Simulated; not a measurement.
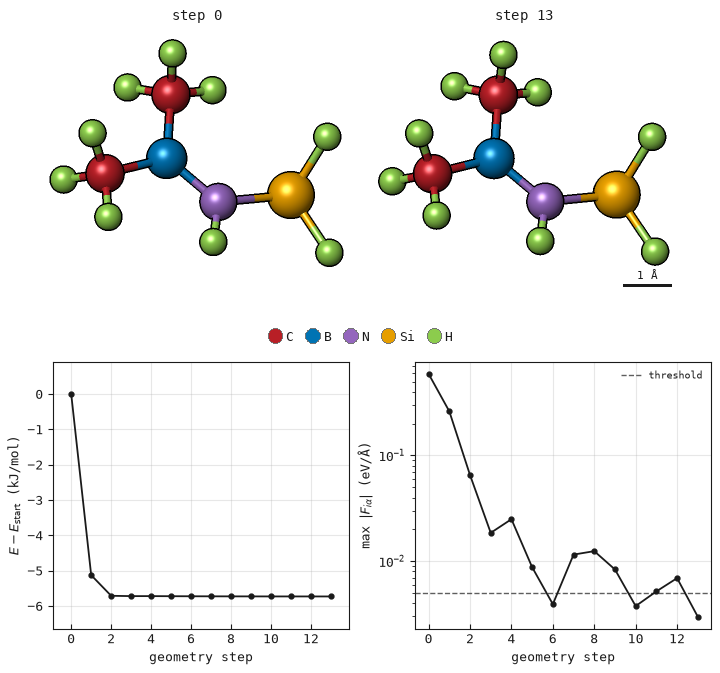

First and last geometry of a relaxation of C2H10BNSi, with the history of the run. Style: ball-and-stick. Shown at a tilt.

The start comes from PBE-D4/def2-SVP.

These are results of RKS PBE0-D4/def2-TZVP, not measurements.

Input
```yaml
crystal:
  periodic: [false, false, false]
  atoms:
    - {symbol: C, position_ang: [-1.166458, -1.813868, -0.063933]}
    - {symbol: B, position_ang: [-0.319973, -0.483960, 0.121368]}
    - {symbol: C, position_ang: [-0.042545, 0.085630, 1.578314]}
    - {symbol: N, position_ang: [0.195078, 0.195648, -1.020432]}
    - {symbol: Si, position_ang: [1.147298, 1.687030, -1.053405]}
    - {symbol: H, position_ang: [-0.764454, -2.634434, 0.569122]}
    - {symbol: H, position_ang: [-1.223187, -2.184295, -1.108451]}
    - {symbol: H, position_ang: [-2.208461, -1.652536, 0.291369]}
    - {symbol: H, position_ang: [-0.980394, 0.133561, 2.171767]}
    - {symbol: H, position_ang: [0.434096, 1.087079, 1.623100]}
    - {symbol: H, position_ang: [0.621747, -0.617077, 2.128841]}
    - {symbol: H, position_ang: [-0.001939, -0.224265, -1.934912]}
    - {symbol: H, position_ang: [1.457900, 1.969619, -2.498300]}
    - {symbol: H, position_ang: [0.390264, 2.854637, -0.480243]}
    - {symbol: H, position_ang: [2.439527, 1.546630, -0.294905]}
basis:
  gaussian: {orbitals: def2-TZVP}
hamiltonian: {xc: pbe0, dispersion: d4}
relax: {f_tol: 0.005, max_steps: 150}
```

> Did the run converge, and what did it change?

It converged. Over 13 geometry steps the energy falls by 5.73 kJ/mol. Largest force component: 0.59 eV/Å at the start, 0.003 eV/Å at the end. The forces were under the threshold at step 6 (counted from 0), but the run went on from there. H11 moves most after the best rigid fit: 0.089 Å. Largest moves by element: H 0.089 Å, Si 0.031 Å, C 0.020 Å, B 0.008 Å, N 0.006 Å. Near-neighbour distances that change, for instance: N4–Si5 1.770 → 1.739 Å, Si5–H13 1.505 → 1.486 Å, C1–H6 1.112 → 1.095 Å, C1–H8 1.113 → 1.096 Å.

The PBE0-D4/def2-TZVP relaxation behind this (15 atoms in its input) needed 67 s of wall time on 4 threads (processor not recorded). The program was a development build.
